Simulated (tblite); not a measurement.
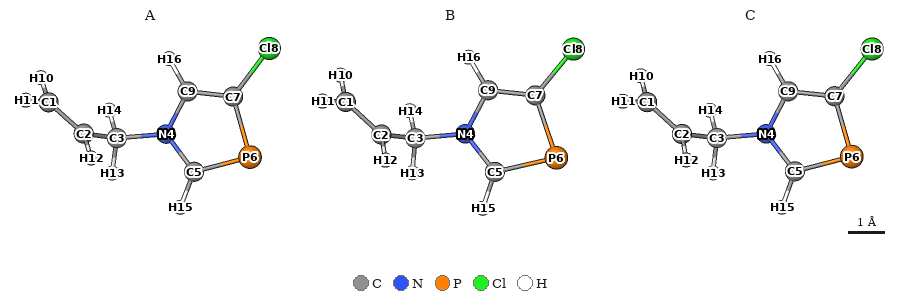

3 geometries from one relaxation of C6H7ClNP, in shuffled order. Style: ball-and-stick. Shown face on.

Computed with GFN2-xTB geometry optimisation, gas phase (tblite). 

Question: Put them in the order of the run, from the start to the converged end.

Answer: B, C, A. They are steps 0, 7, 45, at +50.0 kJ/mol, +1.64 kJ/mol relative to the last. The largest move after the best rigid fit is that of P6, 0.18 Å. Largest moves by element: P 0.18 Å, H 0.17 Å, Cl 0.13 Å, C 0.08 Å, N 0.07 Å. Near-neighbour distances that change, for instance: C5–P6 1.847 → 1.718 Å, P6–C7 1.852 → 1.769 Å, N4–C9 1.389 → 1.354 Å, C1–C2 1.350 → 1.318 Å. Bond angles that change, for instance: P6–C7–Cl8 119.8° → 124.7°, P6–C5–H15 121.4° → 126.2°, C5–P6–C7 82.9° → 87.1°. Over 45 geometry steps the energy falls by 50.0 kJ/mol.
